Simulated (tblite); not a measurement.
```xyz
22
charge 0, multiplicity 1
C     3.5505    0.2609   -1.4691
C     2.4746   -0.1359   -0.5872
C     1.5832   -0.4694    0.1526
Si    0.1605   -0.9589    1.2267
C    -0.2514   -2.7692    0.8009
Si   -1.6304    0.4622    0.7158
Si   -1.2113    2.6742    1.2826
Si   -2.3230    0.1910   -1.4894
H     4.0426   -0.6213   -1.8790
H     4.2844    0.8522   -0.9214
H     3.1580    0.8591   -2.2917
H     0.6590   -0.9262    2.6157
H    -1.0752   -3.1339    1.4076
H     0.5969   -3.4272    0.9655
H    -0.5425   -2.8632   -0.2416
H    -2.7657    0.0212    1.5682
H    -2.3480    3.5637    1.0282
H    -0.0882    3.2058    0.5077
H    -0.8642    2.8613    2.6932
H    -2.6791   -1.1928   -1.8183
H    -1.2502    0.5674   -2.4145
H    -3.4908    0.9985   -1.8535
```

Work out the structure from the coordinates.

It has 22 atoms: 4 carbon, 14 hydrogen and 4 silicon (C₄H₁₄Si₄). As SMILES it reads `CC#C[Si@H](C)[SiH]([SiH3])[SiH3]`. It has no ring. Among its groups: alkyne, Si–H bond. The point group is C1. Coordination: 2 C tetrahedral; 2 C linear; 4 Si tetrahedral.

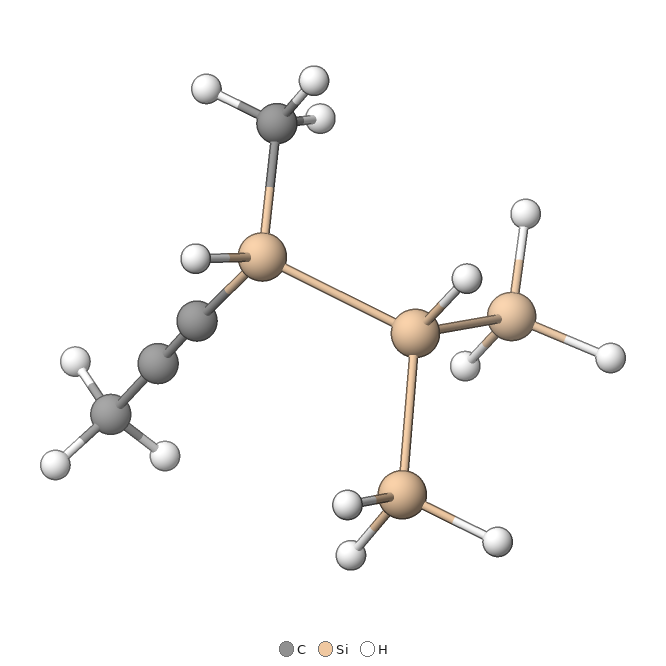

(Drawn from a calculation with tblite.)

Timing: the GFN2-xTB harmonic vibrations run behind this (22 atoms in its input) took 2.5 s of wall time on one thread of Arm Neoverse N1, with a peak memory of 0.18 GiB. The host was shared, so the time is rough.
